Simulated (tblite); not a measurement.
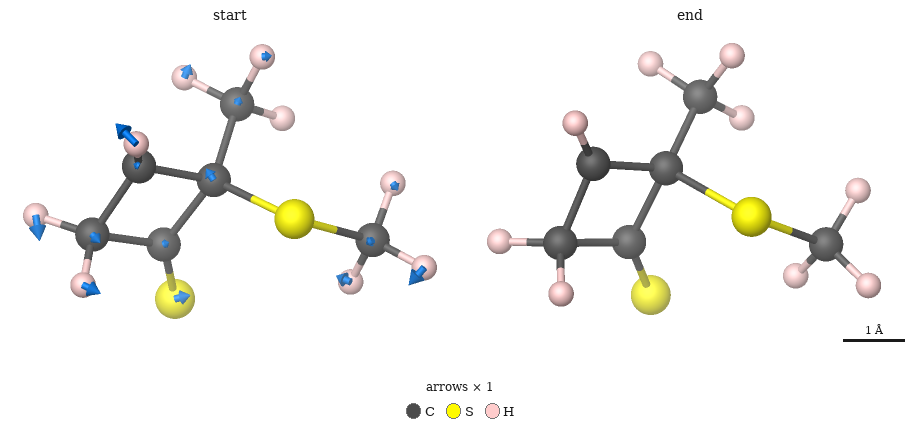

The structure of C6H9S2 (multiplicity 2) before (left) and after (right) a relaxation, at one scale. The blue arrows give the displacements, at their true length.

The picture is a ball-and-stick view, seen face on.

Theory: GFN2-xTB geometry optimisation, gas phase in tblite. 

Question: Summarise the run.

Answer: Over 74 geometry steps the energy falls by 5.04 kcal/mol. An H atom moves most after the best rigid fit: 0.54 Å. Largest moves by element: H 0.54 Å, S 0.28 Å, C 0.23 Å. Among the contacts that change: C–S 1.825 → 1.930 Å, C–C 1.503 → 1.463 Å, C–C 1.531 → 1.508 Å, C–S 1.630 → 1.611 Å. Bond angles that change, for instance: S–C–C 115.1° → 101.4°, C–C–C 112.1° → 123.9°, C–C–C 117.2° → 123.8°. The run took 0.58 s on 1 thread of Arm Neoverse V1, on a shared host.
